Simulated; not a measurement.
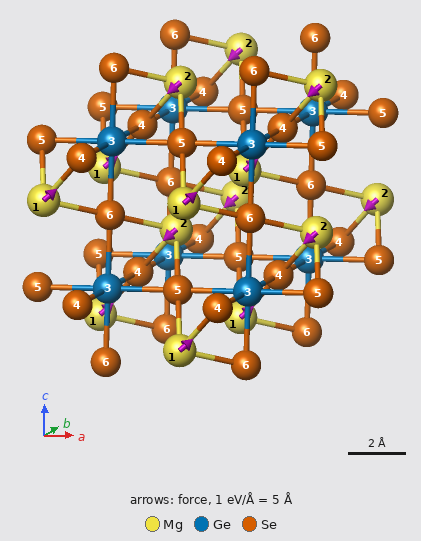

Starting geometry of solid Mg₂GeSe₃ (built on the Li2GaCu3-166 type type) with the computed forces as purple arrows. Style: ball-and-stick. Shown: the cell of the calculation, slightly off an axis.

Method: DFT, r2SCAN+rVV10, plane waves, PAW. Set-up: plane-wave cutoff 500 eV; k-point mesh 4 × 4 × 4; occupations fermi dirac; smearing width 0.03 eV; no spin polarisation; cell and atoms relaxed; force threshold 0.01 eV/Å; at most 120 steps.

> What follows when this structure is relaxed?

It isn't relaxed: the largest force vector, on Mg atoms, is 0.13 eV/Å. The atoms end up moving mostly along the starting forces (cosine between the two patterns 1.00). The largest moves relative to the cell, 0.22 Å, are those of Mg1 and Mg2. Mg2 goes along [−1 −1 −1]. Ge and Se stay in place. The drawn cell changes as follows: a = b = c 5.260 → 5.393 Å (+2.5 %), α 86.1° → 85.7°, β 86.1° → 85.7°, γ 86.1° → 85.7°; the volume changes by +7.7 %. Some distances before and after: Ge3–Se4 2.630 → 2.697 Å, Mg1–Se4 2.629 → 2.567 Å. Bond angles that change, for instance: Se4–Mg2–Se5 86.1° → 91.2°, Mg1–Se6–Ge3 104.0° → 107.3°, Mg1–Se6–Ge3 76.0° → 72.7°. The space group stays R-3m (No. 166). After 4 accepted moves (6 points after the start) the energy has fallen by 46.6 meV per cell of the calculation. The largest force component goes from 0.13 to 0.0018 eV/Å. Pressure: 0.47 GPa at the start and 0.01 GPa at the end. The line search rejected the trial step at point 3 of the run, counted from 0. At 1 point the geometry stayed and the basis and grid were re-selected for the new cell (energy shift of 1.3 meV per cell of the calculation at most each time). The run took 59 s on 2 threads of AMD EPYC 7R13 Processor (Zen 3) (shared host), peak memory 1.1 GiB.
